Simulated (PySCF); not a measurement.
```xyz
18

C     0.9040    1.1562   -0.7719
C     0.2955    0.1718   -0.1322
C     0.8360   -1.1879   -0.1049
C     1.7248   -1.4571    1.1364
C    -1.0355    0.3835    0.5582
C    -2.1756   -0.0994   -0.3860
H     0.5034    2.1261   -0.6558
H     1.8869    1.0546   -1.1457
H     0.0076   -1.8888   -0.1529
H     1.4928   -1.2808   -1.0091
H     2.2687   -0.5505    1.3436
H     2.5561   -2.1460    0.8696
H     1.1809   -1.8647    1.9518
H    -1.0518   -0.1322    1.5665
H    -1.3062    1.4113    0.7846
H    -2.1155    0.4310   -1.2756
H    -3.2298    0.0657    0.0873
H    -2.0578   -1.1756   -0.5785
```

Geometry: GFN2-xTB, MD frame at 250 fs, 300 K.

Theory: PySCF, PBE0/pcSseg-1, SCF density, gas phase, non-relativistic.

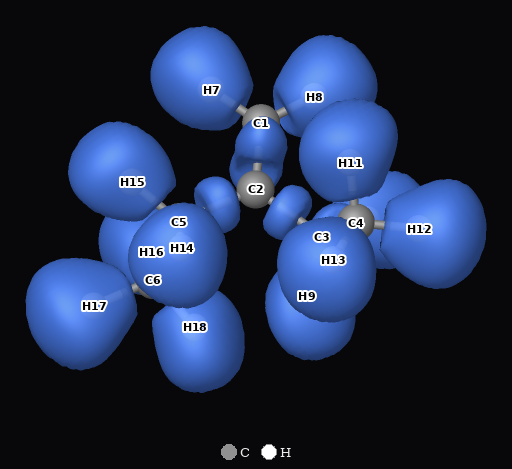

C$_{6}$H$_{12}$. Isosurface of the electron localisation function at 0.75 (blue), seen at an oblique angle. Only the valence region is drawn (cores and ρ < 0.01 e/Å³ removed).

### Where are the electrons localised?

The surface consists of five regions between bonded C–C atoms (shared pairs) and twelve regions around hydrogen nuclei.

Values along some short contacts:
C–C (1.32 Å): the ELF peaks at about 0.90 between the atoms (a short, multiple covalent bond). C–H (1.04 Å): the ELF climbs to about 1 towards the hydrogen, as it does in any bond to H: a covalent bond by its length.

The PBE0/pcSseg-1 NMR shielding run behind this (18 atoms in its input) took 18 s of wall time on one thread of Arm Neoverse V2, with a peak memory of 0.75 GiB. The host was shared with other jobs.
